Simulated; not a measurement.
# O on Al(110): change of the work function, part 2 of 6

Aim: the work function of Al(110) at several coverages of O (longbridge site), and the dipole that each adsorbate carries.

Plane-wave DFT, PBE, built-in PAW.

So far, work function, upper face (eV): step 2 (the clean slab) 3.99.

## 3. The covered slab, k-mesh 3×4×1, coverage 0.111 ML

System of this step: Al45O (O/Al(110)). The cell holds 46 atoms: 45 Al and 1 O. Cell: a = 12.150 Å, b = 8.591 Å, c = 24.135 Å, α = 90.0°, β = 90.0°, γ = 90.0°. Vacuum lies along c.

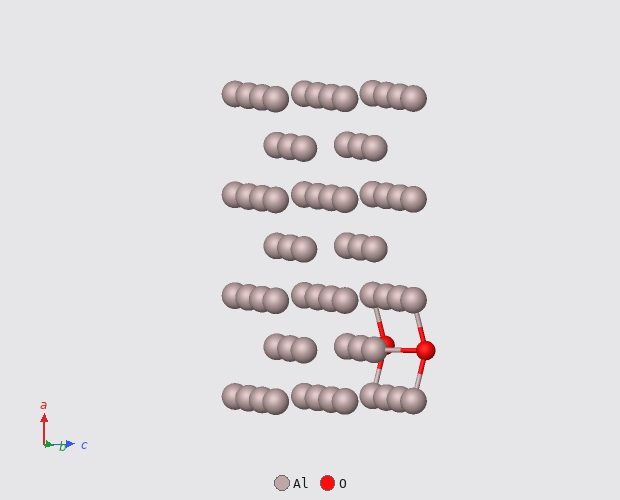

The cell of this step (aluminium light grey, oxygen red). Bonds to atoms that aren't drawn are left out. Some periodic images of atoms are drawn too.

The clean slab as it ended is repeated in the plane and the adsorbate is set on one face; the cell's size fixes the coverage, and the k-mesh shrinks with it to keep the sampling density about even. Adsorbate and upper layers relax, since the dipole depends on the height.

input.yaml reads:

```yaml
crystal:
  lattice:
    - [12.15, 0.0, 0.0]
    - [0.0, 8.5913473914, 0.0]
    - [0.0, 0.0, 24.1345817776]
  atoms:
    - { symbol: Al, position: [0.0, 0.0, 0.3729088858] }
    - { symbol: Al, position: [0.1666666667, 0.1666666667, 0.4322383262] }
    - { symbol: Al, position: [0.0, 0.0, 0.4903550414] }
    - { symbol: Al, position: [0.1666666667, 0.1666666667, 0.5515131667] }
    - { symbol: Al, position: [0.0, 0.0, 0.6063739539] }
    - { symbol: Al, position: [0.0, 0.3333333333, 0.3729088858] }
    - { symbol: Al, position: [0.1666666667, 0.5, 0.4322383262] }
    - { symbol: Al, position: [0.0, 0.3333333333, 0.4903550414] }
    - { symbol: Al, position: [0.1666666667, 0.5, 0.5515131667] }
    - { symbol: Al, position: [0.0, 0.3333333333, 0.6063739539] }
    - { symbol: Al, position: [0.0, 0.6666666667, 0.3729088858] }
    - { symbol: Al, position: [0.1666666667, 0.8333333333, 0.4322383262] }
    - { symbol: Al, position: [0.0, 0.6666666667, 0.4903550414] }
    - { symbol: Al, position: [0.1666666667, 0.8333333333, 0.5515131667] }
    - { symbol: Al, position: [0.0, 0.6666666667, 0.6063739539] }
    - { symbol: Al, position: [0.3333333333, 0.0, 0.3729088858] }
    - { symbol: Al, position: [0.5, 0.1666666667, 0.4322383262] }
    - { symbol: Al, position: [0.3333333333, 0.0, 0.4903550414] }
    - { symbol: Al, position: [0.5, 0.1666666667, 0.5515131667] }
    - { symbol: Al, position: [0.3333333333, 0.0, 0.6063739539] }
    - { symbol: Al, position: [0.3333333333, 0.3333333333, 0.3729088858] }
    - { symbol: Al, position: [0.5, 0.5, 0.4322383262] }
    - { symbol: Al, position: [0.3333333333, 0.3333333333, 0.4903550414] }
    - { symbol: Al, position: [0.5, 0.5, 0.5515131667] }
    - { symbol: Al, position: [0.3333333333, 0.3333333333, 0.6063739539] }
    - { symbol: Al, position: [0.3333333333, 0.6666666667, 0.3729088858] }
    - { symbol: Al, position: [0.5, 0.8333333333, 0.4322383262] }
    - { symbol: Al, position: [0.3333333333, 0.6666666667, 0.4903550414] }
    - { symbol: Al, position: [0.5, 0.8333333333, 0.5515131667] }
    - { symbol: Al, position: [0.3333333333, 0.6666666667, 0.6063739539] }
    - { symbol: Al, position: [0.6666666667, 0.0, 0.3729088858] }
    - { symbol: Al, position: [0.8333333333, 0.1666666667, 0.4322383262] }
    - { symbol: Al, position: [0.6666666667, 0.0, 0.4903550414] }
    - { symbol: Al, position: [0.8333333333, 0.1666666667, 0.5515131667] }
    - { symbol: Al, position: [0.6666666667, 0.0, 0.6063739539] }
    - { symbol: Al, position: [0.6666666667, 0.3333333333, 0.3729088858] }
    - { symbol: Al, position: [0.8333333333, 0.5, 0.4322383262] }
    - { symbol: Al, position: [0.6666666667, 0.3333333333, 0.4903550414] }
    - { symbol: Al, position: [0.8333333333, 0.5, 0.5515131667] }
    - { symbol: Al, position: [0.6666666667, 0.3333333333, 0.6063739539] }
    - { symbol: Al, position: [0.6666666667, 0.6666666667, 0.3729088858] }
    - { symbol: Al, position: [0.8333333333, 0.8333333333, 0.4322383262] }
    - { symbol: Al, position: [0.6666666667, 0.6666666667, 0.4903550414] }
    - { symbol: Al, position: [0.8333333333, 0.8333333333, 0.5515131667] }
    - { symbol: Al, position: [0.6666666667, 0.6666666667, 0.6063739539] }
    - { symbol: O, position: [0.1666666667, 0.0, 0.6270911142] }
kpoints:
  mp_grid: { grid: [3, 4, 1] }
hamiltonian:
  xc: pbe
scf:
  occupations: { method: fermi_dirac, width: 0.1 }
  convergence: { dr2_threshold: 1.0e-08 }
efield:
  axis: 3
  dipole_correction: true
  ramp_position: 0.97
  ramp_width: 0.06
relax:
  f_tol: 0.02
  max_steps: 60
  constraints:
    - { sites: [0, 1, 5, 6, 10, 11, 15, 16, 20, 21, 25, 26, 30, 31, 35, 36, 40, 41] }
output:
  bader: true
  write_potential: true
  write_density: true
  volumetric_format: npy
```

On the command line:

```console
$ dft run input.yaml --threads 4 --pin off --max-ram 6144MiB --backend cpu --events-out ev --progress --plain --runs-dir out
```

Numbers of over 12 decimals in the logs are rounded to 6 here.

Log:

```text
[...]
Crystal: 46 atoms, lattice volume = 2519.285 Å³
Basis set: ecut = 420 eV, 49213 PW (Γ), exchange–correlation on 180×120×324 points (8 copies of the dense FFT grid, shifted against one another)
Bands: 117, of which v1, the nominal top of the filled ones, is band 71 counted from 1 (70 counted from 0)
Symmetry: 4 space group operations
[...]
k-points: 6 of 12
[...]
SCF iter   1: F=—  HF=-24742.825745 eV  |F-HF|=—  |Δ(HF+E_count)|=         —  Δρ=1.20e-3  dr2=8.43e-2  ethr=1.77e-3  p=-0.069 e·Å  D=-4.95e-3 V/Å  ΔV_dip=0.12 eV  dr2_dipole=1.63e-5  V_vac-E_F(+/−)=4.13/4.01 eV  ⟨swp⟩=9.0  Hψ=4216  notcnv=0  defer=5
[...]
SCF iter   8: F=-24742.834116 eV  HF=-24742.834116 eV  |F-HF|=7.32e-9  |Δ(HF+E_count)|=   8.12e-8  Δρ=1.33e-7  dr2=8.15e-10  ethr=7.09e-12  p=-0.053 e·Å  D=-3.80e-3 V/Å  ΔV_dip=0.09 eV  dr2_dipole=5.41e-13  V_vac-E_F(+/−)=4.10/4.00 eV  ⟨swp⟩=11.0  Hψ=4614  notcnv=0
SCF 1 converged in 8 iterations: F = -24742.834116 eV  dr2 = 8.15e-10
[...]
relax step   1: F+E_penalty+E_count = -24742.83411622 eV  Δ(F+E_penalty+E_count) = +0.000e0 eV  max|allowed force component| = 1.942e0 eV/Å  Δτ_max = 0.0000 Å  (8 SCF iters, accepted)
[...]
SCF iter   8: F=-24743.245712 eV  HF=-24743.245712 eV  |F-HF|=1.66e-8  |Δ(HF+E_count)|=   1.03e-7  Δρ=1.96e-7  dr2=1.56e-9  ethr=7.09e-12  p=-0.022 e·Å  D=-1.61e-3 V/Å  ΔV_dip=0.04 eV  dr2_dipole=6.85e-12  V_vac-E_F(+/−)=4.04/4.00 eV  ⟨swp⟩=10.5  Hψ=4706  notcnv=0
SCF 2 converged in 8 iterations: F = -24743.245712 eV  dr2 = 1.56e-9
[...]
relax step   2: F+E_penalty+E_count = -24743.24571154 eV  Δ(F+E_penalty+E_count) = -4.116e-1 eV  max|allowed force component| = 1.419e0 eV/Å  Δτ_max = 0.1865 Å  (8 SCF iters, accepted)
SCF iter   1: F=—  HF=-24743.569475 eV  |F-HF|=—  |Δ(HF+E_count)|=         —  Δρ=2.27e-3  dr2=1.94e-1  ethr=9.93e-4  p=-0.022 e·Å  D=-1.61e-3 V/Å  ΔV_dip=0.04 eV  dr2_dipole=1.45e-2  V_vac-E_F(+/−)=4.03/3.99 eV  ⟨swp⟩=6.5  Hψ=2393  notcnv=0  defer=26
[...]
SCF iter   8: F=-24743.504862 eV  HF=-24743.504862 eV  |F-HF|=1.52e-8  |Δ(HF+E_count)|=   1.02e-7  Δρ=2.08e-7  dr2=1.38e-9  ethr=7.09e-12  p=0.008 e·Å  D=5.85e-4 V/Å  ΔV_dip=-0.01 eV  dr2_dipole=3.02e-11  V_vac-E_F(+/−)=3.98/4.00 eV  ⟨swp⟩=11.0  Hψ=4677  notcnv=0
SCF 3 converged in 8 iterations: F = -24743.504862 eV  dr2 = 1.38e-9
relax step   3: F+E_penalty+E_count = -24743.50486231 eV  Δ(F+E_penalty+E_count) = -2.592e-1 eV  max|allowed force component| = 5.671e-1 eV/Å  Δτ_max = 0.1948 Å  (8 SCF iters, accepted)
[...]
relax step   4: F+E_penalty+E_count = -24743.59598256 eV  Δ(F+E_penalty+E_count) = -9.112e-2 eV  max|allowed force component| = 2.960e-1 eV/Å  Δτ_max = 0.2000 Å  (8 SCF iters, accepted)
[...]
relax step   5: F+E_penalty+E_count = -24743.64186177 eV  Δ(F+E_penalty+E_count) = -4.588e-2 eV  max|allowed force component| = 1.265e-1 eV/Å  Δτ_max = 0.1914 Å  (8 SCF iters, accepted)
[...]
relax step   6: F+E_penalty+E_count = -24743.64782698 eV  Δ(F+E_penalty+E_count) = -5.965e-3 eV  max|allowed force component| = 4.601e-2 eV/Å  Δτ_max = 0.0593 Å  (7 SCF iters, accepted)
[...]
relax step   7: F+E_penalty+E_count = -24743.64918972 eV  Δ(F+E_penalty+E_count) = -1.363e-3 eV  max|allowed force component| = 2.309e-2 eV/Å  Δτ_max = 0.0189 Å  (7 SCF iters, accepted)
SCF iter   1: F=—  HF=-24743.648387 eV  |F-HF|=—  |Δ(HF+E_count)|=         —  Δρ=6.11e-5  dr2=7.48e-4  ethr=5.24e-6  p=0.012 e·Å  D=8.74e-4 V/Å  ΔV_dip=-0.02 eV  dr2_dipole=2.13e-5  V_vac-E_F(+/−)=3.98/4.00 eV  ⟨swp⟩=4.2  Hψ=1611  notcnv=0  defer=29
[...]
SCF iter   6: F=-24743.649491 eV  HF=-24743.649491 eV  |F-HF|=4.56e-9  |Δ(HF+E_count)|=   6.70e-8  Δρ=1.37e-7  dr2=1.06e-9  ethr=7.09e-12  p=0.012 e·Å  D=8.66e-4 V/Å  ΔV_dip=-0.02 eV  dr2_dipole=7.18e-11  V_vac-E_F(+/−)=3.98/4.00 eV  ⟨swp⟩=10.2  Hψ=4225  notcnv=0
SCF 8 converged in 6 iterations: F = -24743.649491 eV  dr2 = 1.06e-9
relax step   8: F+E_penalty+E_count = -24743.64949082 eV  Δ(F+E_penalty+E_count) = -3.011e-4 eV  max|allowed force component| = 5.053e-3 eV/Å  Δτ_max = 0.0058 Å  (6 SCF iters, accepted)
NSCF: frozen V_eff on 6 k-points
[...]
SCF converged after 6 iterations
Free energy (F): -24743.649491 eV
[...]
Internal energy: -24743.067603 eV  (E = F + TS)
E sigma→0 (E₀):  -24743.358547 eV
Entropy (-TS):   -0.581888 eV (-12.650 meV/atom)
Fermi energy:    -0.365960 eV
Dipole field:    D = 0.000863 V/Å  (p = 0.012016 e·Å, saw-weighted, corrected)
Work function:   Φ+ = 3.9764 eV   Φ− = 3.9972 eV
[...]
--- Forces (eV/Å), atoms counted from 1 ---
  atom   1  Al    -0.02662526     0.00000000     0.17514016
  atom   2  Al     0.00000000     0.00937559    -0.17826838
  atom   3  Al     0.00111549     0.00000000     0.00053683
  atom   4  Al     0.00000000     0.00420729    -0.00218315
  atom   5  Al    -0.00203687     0.00000000     0.00006623
  atom   6  Al     0.02796102    -0.01151149     0.21083921
  atom   7  Al     0.00000000     0.00000000    -0.12000747
  atom   8  Al     0.00084791     0.00113082    -0.00032375
  atom   9  Al     0.00000000     0.00000000    -0.00145025
  atom  10  Al    -0.00011938    -0.00107873    -0.00026941
  atom  11  Al     0.02796102     0.01151149     0.21083921
  atom  12  Al     0.00000000    -0.00937559    -0.17826838
  atom  13  Al     0.00084791    -0.00113082    -0.00032375
  atom  14  Al     0.00000000    -0.00420729    -0.00218315
  atom  15  Al    -0.00011938     0.00107873    -0.00026941
  atom  16  Al     0.02662526     0.00000000     0.17514016
  atom  17  Al     0.02814315     0.01589162    -0.19008851
  atom  18  Al    -0.00111549     0.00000000     0.00053683
  atom  19  Al     0.00104825     0.00015886     0.00025216
  atom  20  Al     0.00203687     0.00000000     0.00006623
  atom  21  Al    -0.02796102    -0.01151149     0.21083921
  atom  22  Al     0.08006515     0.00000000    -0.19297072
  atom  23  Al    -0.00084791     0.00113082    -0.00032375
  atom  24  Al     0.00095192     0.00000000    -0.00017889
  atom  25  Al     0.00011938    -0.00107873    -0.00026941
  atom  26  Al    -0.02796102     0.01151149     0.21083921
  atom  27  Al     0.02814315    -0.01589162    -0.19008851
  atom  28  Al    -0.00084791    -0.00113082    -0.00032375
  atom  29  Al     0.00104825    -0.00015886     0.00025216
  atom  30  Al     0.00011938     0.00107873    -0.00026941
  atom  31  Al     0.00000000     0.00000000     0.11195173
  atom  32  Al    -0.02814315     0.01589162    -0.19008851
  atom  33  Al     0.00000000     0.00000000     0.00156278
  atom  34  Al    -0.00104825     0.00015886     0.00025216
  atom  35  Al     0.00000000     0.00000000    -0.00152855
  atom  36  Al     0.00000000     0.04411759     0.15863534
  atom  37  Al    -0.08006515     0.00000000    -0.19297072
  atom  38  Al     0.00000000     0.00003894     0.00192676
  atom  39  Al    -0.00095192     0.00000000    -0.00017889
  atom  40  Al     0.00000000     0.00025110    -0.00131102
  atom  41  Al     0.00000000    -0.04411759     0.15863534
  atom  42  Al    -0.02814315    -0.01589162    -0.19008851
  atom  43  Al     0.00000000    -0.00003894     0.00192676
  atom  44  Al    -0.00104825    -0.00015886     0.00025216
  atom  45  Al     0.00000000    -0.00025110    -0.00131102
  atom  46  O      0.00000000     0.00000000     0.00505293
  max |Σ_I F_I| component: 6.29e-6 eV/Å
--- Band table (eV; the first three rows and the last of 6) ---
  k-point 0: bands = [... 67 lower, -0.8907, -0.8038, -0.7224, -0.5604, -0.4559, -0.2949, -0.2204, -0.0642, ... 42 higher]
  k-point 1: bands = [... 67 lower, -0.6500, -0.5362, -0.2892, -0.2105, -0.1682, -0.0789, 0.0561, 0.0898, ... 42 higher]
  k-point 2: bands = [... 67 lower, -0.7656, -0.6631, -0.6421, -0.5856, -0.2117, -0.1406, -0.0798, 0.2569, ... 42 higher]
  k-point 5: bands = [... 67 lower, -0.6945, -0.4011, -0.1663, 0.1264, 0.1968, 0.2334, 0.2369, 0.2630, ... 42 higher]
--- Relaxed structure (8 steps of the walk, 8 accepted, 0 SCFs on fresh bases) ---
  F+E_penalty+E_count = -24743.64949082 eV   max|allowed force component| = 5.053e-3 eV/Å
  atoms:
    - { symbol: Al, position: [1.666665959832375e-11, 0.0, 0.372909] }
    - { symbol: Al, position: [0.166667, 0.166667, 0.4322383262] }
    - { symbol: Al, position: [-0.00343367, 0.0, 0.489592] }
    - { symbol: Al, position: [0.166667, 0.178200, 0.548005] }
    - { symbol: Al, position: [0.00230899, 0.0, 0.608954] }
    - { symbol: Al, position: [1.666665959832375e-11, 0.3333333333, 0.372909] }
    - { symbol: Al, position: [0.166667, 0.5, 0.4322383262] }
    - { symbol: Al, position: [-0.00135071, 0.333816, 0.489782] }
    - { symbol: Al, position: [0.166667, 0.5, 0.550718] }
    - { symbol: Al, position: [-0.00328812, 0.335082, 0.605212] }
    - { symbol: Al, position: [1.666665959832375e-11, 0.6666666667, 0.372909] }
    - { symbol: Al, position: [0.166667, 0.8333333333, 0.4322383262] }
    - { symbol: Al, position: [-0.00135071, 0.666184, 0.489782] }
    - { symbol: Al, position: [0.166667, 0.821800, 0.548005] }
    - { symbol: Al, position: [-0.00328812, 0.664918, 0.605212] }
    - { symbol: Al, position: [0.333333, 0.0, 0.372909] }
    - { symbol: Al, position: [0.500000, 0.166667, 0.4322383262] }
    - { symbol: Al, position: [0.336767, 0.0, 0.489592] }
    - { symbol: Al, position: [0.499669, 0.165960, 0.550313] }
    - { symbol: Al, position: [0.331024, 0.0, 0.608954] }
    - { symbol: Al, position: [0.333333, 0.3333333333, 0.372909] }
    - { symbol: Al, position: [0.500000, 0.5, 0.4322383262] }
    - { symbol: Al, position: [0.334684, 0.333816, 0.489782] }
    - { symbol: Al, position: [0.500435, 0.5, 0.549818] }
    - { symbol: Al, position: [0.336621, 0.335082, 0.605212] }
    - { symbol: Al, position: [0.333333, 0.6666666667, 0.372909] }
    - { symbol: Al, position: [0.500000, 0.8333333333, 0.4322383262] }
    - { symbol: Al, position: [0.334684, 0.666184, 0.489782] }
    - { symbol: Al, position: [0.499669, 0.834040, 0.550313] }
    - { symbol: Al, position: [0.336621, 0.664918, 0.605212] }
    - { symbol: Al, position: [0.666667, 0.0, 0.372909] }
    - { symbol: Al, position: [0.833333, 0.166667, 0.4322383262] }
    - { symbol: Al, position: [0.666667, 0.0, 0.489230] }
    - { symbol: Al, position: [0.833664, 0.165960, 0.550313] }
    - { symbol: Al, position: [0.666667, 0.0, 0.604573] }
    - { symbol: Al, position: [0.666667, 0.3333333333, 0.372909] }
    - { symbol: Al, position: [0.833333, 0.5, 0.4322383262] }
    - { symbol: Al, position: [0.666667, 0.332148, 0.489303] }
    - { symbol: Al, position: [0.832899, 0.5, 0.549818] }
    - { symbol: Al, position: [0.666667, 0.333829, 0.604599] }
    - { symbol: Al, position: [0.666667, 0.6666666667, 0.372909] }
    - { symbol: Al, position: [0.833333, 0.8333333333, 0.4322383262] }
    - { symbol: Al, position: [0.666667, 0.667852, 0.489303] }
    - { symbol: Al, position: [0.833664, 0.834040, 0.550313] }
    - { symbol: Al, position: [0.666667, 0.666171, 0.604599] }
    - { symbol: O, position: [0.166667, 0.0, 0.596778] }
--- Bader charges: 46 sites ---
  site symbol  charge [e]  shift [e]
     0     Al      0.0521     0.0001
     1     Al      0.0162     0.0001
     2     Al     -0.1723     0.0001
     3     Al      0.4593     0.0007
     4     Al      0.5378     0.0004
     5     Al      0.0607     0.0001
     6     Al     -0.0141     0.0000
     7     Al     -0.0325     0.0003
     8     Al      0.0617     0.0003
     9     Al     -0.0401     0.0002
    10     Al      0.0607     0.0001
    11     Al      0.0161     0.0001
    12     Al     -0.0325     0.0003
    13     Al      0.4594     0.0007
    14     Al     -0.0401     0.0002
    15     Al      0.0521     0.0001
    16     Al     -0.0354     0.0000
    17     Al     -0.1723     0.0001
    18     Al      0.0568     0.0000
    19     Al      0.5378     0.0004
    20     Al      0.0607     0.0001
    21     Al     -0.0357     0.0000
    22     Al     -0.0324     0.0003
    23     Al      0.0532     0.0000
    24     Al     -0.0401     0.0002
    25     Al      0.0607     0.0001
    26     Al     -0.0354     0.0000
    27     Al     -0.0325     0.0003
    28     Al      0.0568     0.0000
    29     Al     -0.0401     0.0002
    30     Al      0.0600     0.0001
    31     Al     -0.0354     0.0000
    32     Al     -0.0705     0.0003
    33     Al      0.0568     0.0000
    34     Al      0.0360     0.0002
    35     Al      0.0601     0.0001
    36     Al     -0.0357     0.0000
    37     Al     -0.0954     0.0004
    38     Al      0.0532     0.0000
    39     Al      0.0221     0.0002
    40     Al      0.0601     0.0001
    41     Al     -0.0354     0.0000
    42     Al     -0.0954     0.0004
    43     Al      0.0568     0.0000
    44     Al      0.0221     0.0002
    45      O     -1.9060     0.0017
  estimated error of the sums over rays = 5.4e-4 e
```

Run time: 20 min. Hardware: 4 threads of Arm Neoverse N1, shared host; peak memory 4.6 GiB.

This run has no spin polarisation although its electron count is odd.

Step by step:

```
step  energy less that of the first step (eV)  largest force component (eV/Å)
   1                                   0.0000                          1.9415
   2                                  -0.4116                          1.4188
   3                                  -0.6707                          0.5671
   4                                  -0.7619                          0.2960
   5                                  -0.8077                          0.1265
   6                                  -0.8137                          0.0460
   7                                  -0.8151                          0.0231
   8                                  -0.8154                          0.0051
```

The run keeps the 4 symmetry operations that it works with, so distortions that break them were not tested.

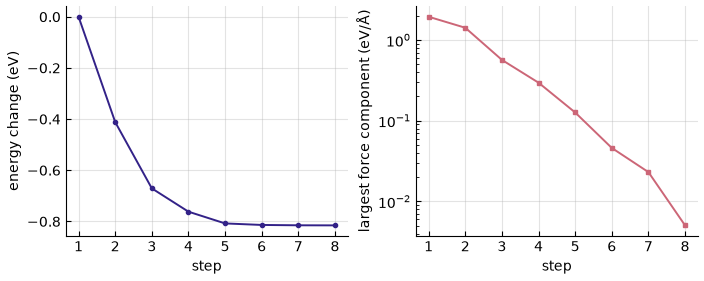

Energy and largest force along the relaxation.

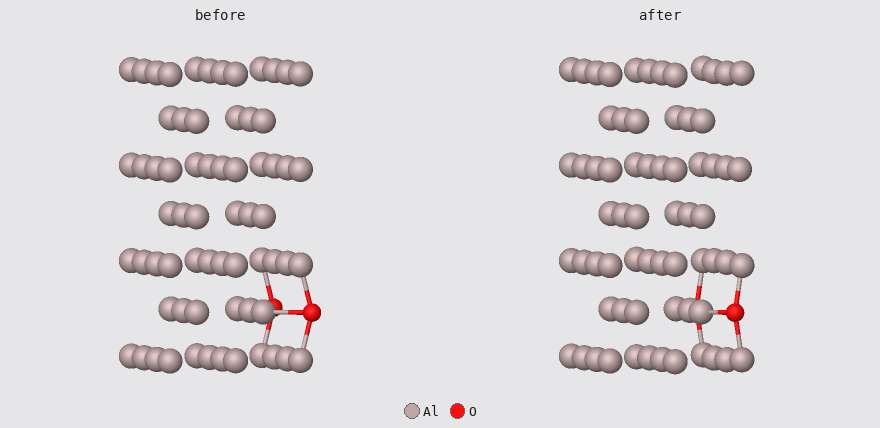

The structure before and after the relaxation, drawn at the same scale. Bonds to atoms that aren't drawn are left out.

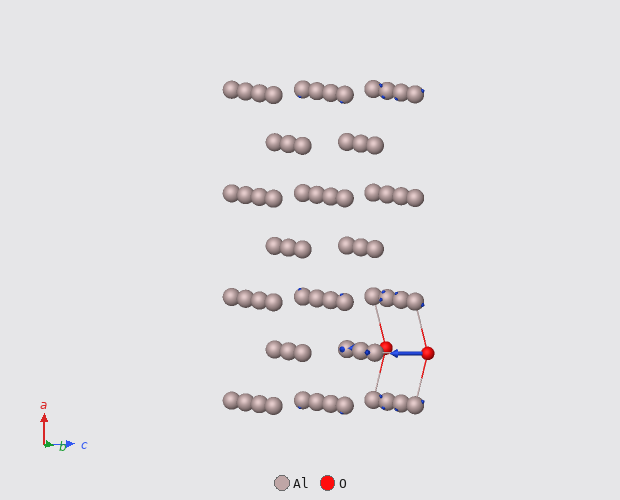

Displacements in the relaxation, exaggerated; the longest in the cell stands for 0.73 Å. Bonds to atoms that aren't drawn are left out. Some periodic images of atoms are drawn too.

The atoms that moved most (Å):

| atom | dx | dy | dz | length |
| --- | --- | --- | --- | --- |
| O46 | 0.000 | 0.000 | -0.732 | 0.732 |
| Al4 | 0.000 | 0.099 | -0.085 | 0.130 |
| Al14 | 0.000 | -0.099 | -0.085 | 0.130 |
| Al20 | -0.028 | 0.000 | 0.062 | 0.068 |
| Al5 | 0.028 | 0.000 | 0.062 | 0.068 |
| Al10 | -0.040 | 0.015 | -0.028 | 0.051 |
| Al15 | -0.040 | -0.015 | -0.028 | 0.051 |
| Al25 | 0.040 | 0.015 | -0.028 | 0.051 |

Numbers from this step:

```yaml
energy_at_zero_smearing: -24743.3585 eV
work_function_upper_face: 3.976 eV
work_function_lower_face: 3.997 eV
dipole_along_the_normal: 0.01202 e·Å
step_between_the_vacuum_levels: -0.02083 eV
```

(Continued in part 3 of 6.)

[Logs are printed without paths, hosts, clocks, repeated set-up lines and the standing remarks that a program may print on its own settings, such as how far it seeks lower states.]

[Hosts, paths, dates, database ids (printed as entryN), source tags and the programs' standing remarks are cut or masked in the printed files.]

[Maps of the electrostatic potential energy from the program leave out the sawtooth potential of an applied field or a dipole correction, so their vacuum need not be flat; planar profiles and work functions include it.]
